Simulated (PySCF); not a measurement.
# H2O: NMR shifts at several levels of theory

How much do the NMR shifts of H2O (`O`) depend on the level of theory, and what does each level cost?

Programs: PySCF 2.14.0, with density-fitted response routines of our own. Each step states its level of theory. These are calculated values for one molecule in the gas phase, unless marked as measured. Atoms are numbered from 0 throughout.

## 1. The starting structure

3 atoms, charge 0, multiplicity 1; geometry from: GFN2-xTB.

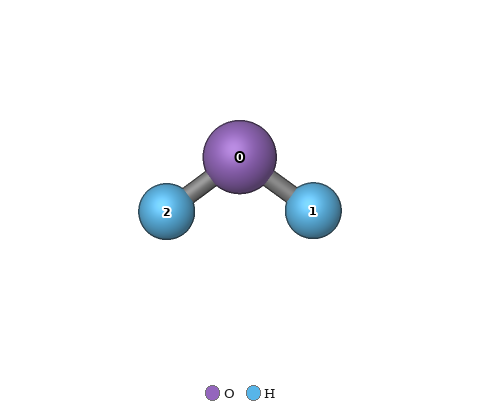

The starting geometry (oxygen purple, hydrogen blue), atoms numbered.

## 2. Nuclear shieldings: PBE0/pcJ-1

Job settings and geometry (Å):

```
{"job": {"kind": "nmr", "xc": "PBE0", "basis": "pcJ-1", "pop": false}, "charge": 0, "multiplicity": 1}
O      0.004291     0.378521    -0.002555
H     -0.768585    -0.189524    -0.011120
H      0.775774    -0.191535     0.001121
```

With the program's defaults for keys left out, this is: GIAO PBE0/pcJ-1 NMR shielding, non-relativistic, gas phase.

The run is started by

```bash
OMP_NUM_THREADS=1 python probes_run.py task.json out
```

The driver reads the jobs from task.json and runs them one after another.

What it wrote:

```text
coarse grid: 2328 points
cycle   1  E = -76.2550738545  dE = -7.937e-03  |g| = 6.534e-01  |ddm| = 9.807e-01
cycle   2  E = -76.2051756492  dE =  4.990e-02  |g| = 8.635e-01  |ddm| = 7.052e-01
cycle   3  E = -76.3287671629  dE = -1.236e-01  |g| = 2.375e-02  |ddm| = 4.052e-01
cycle   4  E = -76.3288496496  dE = -8.249e-05  |g| = 3.701e-03  |ddm| = 9.581e-03
cycle   5  E = -76.3288514070  dE = -1.757e-06  |g| = 2.649e-04  |ddm| = 1.526e-03
final grid: 21952 points
cycle   6  E = -76.3430737526  dE = -4.217e-05  |g| = 3.697e-03  |ddm| = 5.905e-03
cycle   7  E = -76.3430728076  dE =  9.449e-07  |g| = 3.957e-03  |ddm| = 2.957e-03
cycle   8  E = -76.3430751593  dE = -2.352e-06  |g| = 4.724e-04  |ddm| = 1.878e-03
cycle   9  E = -76.3430751954  dE = -3.610e-08  |g| = 9.210e-06  |ddm| = 2.097e-04
cycle  10  E = -76.3430751954  dE = -1.721e-11  |g| = 7.364e-07  |ddm| = 5.678e-06
converged SCF energy = -76.3430751954

GIAO shielding tensors (ppm)
atom      isotropic    diamagn.    paramagn.     s11        s22        s33       span
  0 O      338.304     387.956     -49.652    315.170    341.648    358.095     42.926
  1 H       30.967      30.130       0.836     23.665     25.044     44.191     20.526
  2 H       30.966      30.127       0.839     23.664     25.044     44.189     20.525
```

Run time: 0.4 s. Hardware: 1 thread, shared host.

Shifts follow as δ = σ(reference) − σ, with reference shieldings (ppm) from runs at the same level and on the same kind of geometry: ¹H TMS 31.82, ¹⁷O H2O 338.3. The references are single molecules in the gas phase, so shifts against H2O, NH3, PH3, H3PO4 or CFCl3 are not on the usual liquid scales and can be off by tens of ppm. This molecule is itself the reference for ¹⁷O, where its shift is zero by definition. Atoms listed in one row are averaged.

```
 atoms            environment  σ (ppm)  δ (ppm)
H1, H2  hydrogen on an oxygen    30.97     0.85
    O0   oxygen bonded to 2 H    338.3      0.0
```

## 3. Shielding tensors: PBE0/3-21G

Job settings and geometry (Å):

```
{"job": {"kind": "nmr", "xc": "PBE0", "basis": "3-21G", "pop": false}, "charge": 0, "multiplicity": 1}
O      0.004291     0.378521    -0.002555
H     -0.768585    -0.189524    -0.011120
H      0.775774    -0.191535     0.001121
```

With the program's defaults for keys left out, this is: GIAO PBE0/3-21G NMR shielding, non-relativistic, gas phase.

What it wrote:

```text
coarse grid: 2328 points
cycle   1  E = -75.8118556873  dE = -1.837e-02  |g| = 6.240e-01  |ddm| = 1.203e+00
cycle   2  E = -75.7987768602  dE =  1.308e-02  |g| = 7.027e-01  |ddm| = 8.247e-01
cycle   3  E = -75.8805728984  dE = -8.180e-02  |g| = 4.400e-03  |ddm| = 4.324e-01
cycle   4  E = -75.8805783657  dE = -5.467e-06  |g| = 8.497e-04  |ddm| = 5.568e-03
final grid: 21952 points
cycle   5  E = -75.8909117868  dE = -7.218e-06  |g| = 5.374e-04  |ddm| = 4.497e-03
cycle   6  E = -75.8909118208  dE = -3.397e-08  |g| = 2.874e-04  |ddm| = 3.957e-04
cycle   7  E = -75.8909118309  dE = -1.007e-08  |g| = 1.368e-04  |ddm| = 2.360e-04
cycle   8  E = -75.8909118338  dE = -2.991e-09  |g| = 3.354e-06  |ddm| = 7.434e-05
cycle   9  E = -75.8909118339  dE = -2.473e-12  |g| = 1.936e-07  |ddm| = 3.717e-06
converged SCF energy = -75.8909118339

GIAO shielding tensors (ppm)
atom      isotropic    diamagn.    paramagn.     s11        s22        s33       span
  0 O      332.086     385.440     -53.354    314.105    334.245    347.908     33.803
  1 H       33.004      30.166       2.838     26.519     28.243     44.250     17.731
  2 H       33.003      30.164       2.839     26.518     28.243     44.248     17.730
```

Wall time 0.2 s (1 thread, shared host).

In short: δ O0 0.0, H1 0.27 ppm (means over like atoms).

## 4. Shielding tensors: PBE0/6-311G**

Job settings and geometry (Å):

```
{"job": {"kind": "nmr", "xc": "PBE0", "basis": "6-311G**", "pop": false}, "charge": 0, "multiplicity": 1}
O      0.004291     0.378521    -0.002555
H     -0.768585    -0.189524    -0.011120
H      0.775774    -0.191535     0.001121
```

With the program's defaults for keys left out, this is: GIAO PBE0/6-311G** NMR shielding, non-relativistic, gas phase.

What it wrote:

```text
coarse grid: 2328 points
cycle   1  E = -76.2806511426  dE =  6.767e-03  |g| = 6.690e-01  |ddm| = 9.621e-01
cycle   2  E = -76.2250542359  dE =  5.560e-02  |g| = 8.866e-01  |ddm| = 7.936e-01
cycle   3  E = -76.3590910627  dE = -1.340e-01  |g| = 2.343e-02  |ddm| = 4.600e-01
cycle   4  E = -76.3591748871  dE = -8.382e-05  |g| = 3.320e-03  |ddm| = 1.037e-02
cycle   5  E = -76.3591764225  dE = -1.535e-06  |g| = 3.182e-04  |ddm| = 1.820e-03
final grid: 21952 points
cycle   6  E = -76.3621726433  dE = -1.293e-05  |g| = 2.524e-03  |ddm| = 6.425e-03
cycle   7  E = -76.3621722157  dE =  4.276e-07  |g| = 2.716e-03  |ddm| = 2.237e-03
cycle   8  E = -76.3621733596  dE = -1.144e-06  |g| = 3.231e-04  |ddm| = 1.387e-03
cycle   9  E = -76.3621733768  dE = -1.719e-08  |g| = 1.047e-05  |ddm| = 1.453e-04
cycle  10  E = -76.3621733768  dE = -1.924e-11  |g| = 2.143e-06  |ddm| = 6.551e-06
converged SCF energy = -76.3621733768

GIAO shielding tensors (ppm)
atom      isotropic    diamagn.    paramagn.     s11        s22        s33       span
  0 O      343.318     382.995     -39.677    319.372    350.136    360.446     41.073
  1 H       31.750      30.705       1.045     24.750     26.335     44.166     19.416
  2 H       31.749      30.702       1.047     24.749     26.334     44.164     19.415
```

Run time: 0.3 s. Hardware: 1 thread, shared host.

This run: δ O0 0.0, H1 0.33 ppm (means over like atoms).

## 5. Nuclear shieldings: PBE0/6-31++G**

Job settings and geometry (Å):

```
{"job": {"kind": "nmr", "xc": "PBE0", "basis": "6-31++G**", "pop": false}, "charge": 0, "multiplicity": 1}
O      0.004291     0.378521    -0.002555
H     -0.768585    -0.189524    -0.011120
H      0.775774    -0.191535     0.001121
```

Level: GIAO PBE0/6-31++G** NMR shielding, non-relativistic, gas phase.

What it wrote:

```text
coarse grid: 2328 points
cycle   1  E = -76.2887368150  dE = -6.831e-03  |g| = 6.071e-01  |ddm| = 1.165e+00
cycle   2  E = -76.2021173676  dE =  8.662e-02  |g| = 9.064e-01  |ddm| = 8.947e-01
cycle   3  E = -76.3588632733  dE = -1.567e-01  |g| = 3.171e-02  |ddm| = 5.422e-01
cycle   4  E = -76.3590689163  dE = -2.056e-04  |g| = 3.244e-03  |ddm| = 1.881e-02
cycle   5  E = -76.3590708949  dE = -1.979e-06  |g| = 5.303e-04  |ddm| = 2.617e-03
final grid: 21952 points
cycle   6  E = -76.3484496104  dE = -5.554e-06  |g| = 2.451e-03  |ddm| = 5.462e-03
cycle   7  E = -76.3484485095  dE =  1.101e-06  |g| = 3.456e-03  |ddm| = 3.254e-03
cycle   8  E = -76.3484506975  dE = -2.188e-06  |g| = 6.637e-05  |ddm| = 1.924e-03
cycle   9  E = -76.3484506984  dE = -9.540e-10  |g| = 9.013e-06  |ddm| = 4.327e-05
converged SCF energy = -76.3484506984

GIAO shielding tensors (ppm)
atom      isotropic    diamagn.    paramagn.     s11        s22        s33       span
  0 O      338.084     386.993     -48.909    315.256    334.921    364.076     48.820
  1 H       31.040      29.571       1.468     23.779     25.249     44.091     20.312
  2 H       31.038      29.568       1.470     23.778     25.249     44.089     20.311
```

Wall time 0.3 s (1 thread, shared host).

Key values: δ O0 0.0, H1 0.81 ppm (means over like atoms).

## 6. Shielding tensors: PBE0/def2-SVPD

Job settings and geometry (Å):

```
{"job": {"kind": "nmr", "xc": "PBE0", "basis": "def2-SVPD", "pop": false}, "charge": 0, "multiplicity": 1}
O      0.004291     0.378521    -0.002555
H     -0.768585    -0.189524    -0.011120
H      0.775774    -0.191535     0.001121
```

Level: GIAO PBE0/def2-SVPD NMR shielding, non-relativistic, gas phase.

What it wrote:

```text
coarse grid: 2328 points
cycle   1  E = -76.2117629787  dE = -1.653e-02  |g| = 6.006e-01  |ddm| = 1.366e+00
cycle   2  E = -76.1153298921  dE =  9.643e-02  |g| = 9.298e-01  |ddm| = 8.551e-01
cycle   3  E = -76.2809023983  dE = -1.656e-01  |g| = 2.877e-02  |ddm| = 5.134e-01
cycle   4  E = -76.2810650393  dE = -1.626e-04  |g| = 4.251e-03  |ddm| = 1.907e-02
cycle   5  E = -76.2810680881  dE = -3.049e-06  |g| = 5.691e-04  |ddm| = 2.385e-03
final grid: 21952 points
cycle   6  E = -76.2955826729  dE = -7.664e-06  |g| = 3.566e-03  |ddm| = 1.276e-02
cycle   7  E = -76.2955800687  dE =  2.604e-06  |g| = 5.189e-03  |ddm| = 4.992e-03
cycle   8  E = -76.2955849854  dE = -4.917e-06  |g| = 5.629e-05  |ddm| = 2.867e-03
cycle   9  E = -76.2955849863  dE = -9.201e-10  |g| = 4.633e-06  |ddm| = 5.990e-05
converged SCF energy = -76.2955849863

GIAO shielding tensors (ppm)
atom      isotropic    diamagn.    paramagn.     s11        s22        s33       span
  0 O      338.310     380.412     -42.102    311.813    330.486    372.631     60.818
  1 H       31.122      31.564      -0.442     24.025     25.456     43.883     19.858
  2 H       31.120      31.559      -0.439     24.024     25.456     43.881     19.856
```

Run time: 0.4 s. Hardware: 1 thread, shared host.

In short: δ O0 0.0, H1 0.76 ppm (means over like atoms).

## 7. Shielding tensors: PBE0/def2-TZVPP

Job settings and geometry (Å):

```
{"job": {"kind": "nmr", "xc": "PBE0", "basis": "def2-TZVPP", "pop": false}, "charge": 0, "multiplicity": 1}
O      0.004291     0.378521    -0.002555
H     -0.768585    -0.189524    -0.011120
H      0.775774    -0.191535     0.001121
```

Method: GIAO PBE0/def2-TZVPP NMR shielding, non-relativistic, gas phase.

What it wrote:

```text
coarse grid: 2328 points
cycle   1  E = -76.3048110210  dE = -5.896e-03  |g| = 6.580e-01  |ddm| = 1.006e+00
cycle   2  E = -76.2198611159  dE =  8.495e-02  |g| = 9.628e-01  |ddm| = 7.669e-01
cycle   3  E = -76.3817589536  dE = -1.619e-01  |g| = 2.496e-02  |ddm| = 4.588e-01
cycle   4  E = -76.3818646956  dE = -1.057e-04  |g| = 4.707e-03  |ddm| = 1.271e-02
cycle   5  E = -76.3818679291  dE = -3.233e-06  |g| = 5.377e-04  |ddm| = 2.399e-03
final grid: 21952 points
cycle   6  E = -76.3806840400  dE = -1.978e-05  |g| = 2.931e-03  |ddm| = 1.535e-02
cycle   7  E = -76.3806829564  dE =  1.084e-06  |g| = 3.773e-03  |ddm| = 2.848e-03
cycle   8  E = -76.3806852517  dE = -2.295e-06  |g| = 2.380e-04  |ddm| = 1.673e-03
cycle   9  E = -76.3806852610  dE = -9.304e-09  |g| = 2.056e-05  |ddm| = 1.012e-04
cycle  10  E = -76.3806852610  dE = -7.148e-11  |g| = 2.748e-06  |ddm| = 1.213e-05
converged SCF energy = -76.3806852610

GIAO shielding tensors (ppm)
atom      isotropic    diamagn.    paramagn.     s11        s22        s33       span
  0 O      333.096     381.512     -48.416    306.848    330.588    361.852     55.004
  1 H       31.042      30.588       0.454     23.832     25.197     44.099     20.267
  2 H       31.041      30.585       0.457     23.831     25.196     44.097     20.266
```

It took 0.5 s on 1 thread, shared host.

Key values: σ O0 333.1, H1 31.04 ppm (means over like atoms).

(Part 1 of 2 ends here.)
